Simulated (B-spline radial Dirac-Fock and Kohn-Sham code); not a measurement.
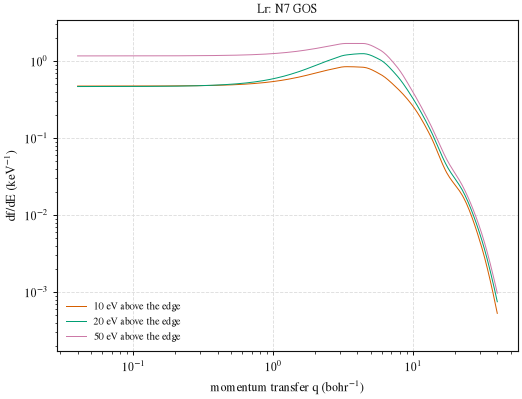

The generalised oscillator strength of one subshell against momentum transfer, at the energies in the key. Species: neutral lawrencium, N7 (4f7/2) edge at 669.3 eV (a computed orbital energy). Computed with a B-spline radial atomic code: first Born approximation, a Dirac–Hartree–Slater potential with a Latter tail, continuum alone (no white lines).

**Is there a maximum at finite q at 50 eV above the edge?**

Yes, 1.70 keV⁻¹ near q = 3.3 bohr⁻¹.

**What is the optical limit 50 eV above the edge?**

1.17 keV⁻¹.
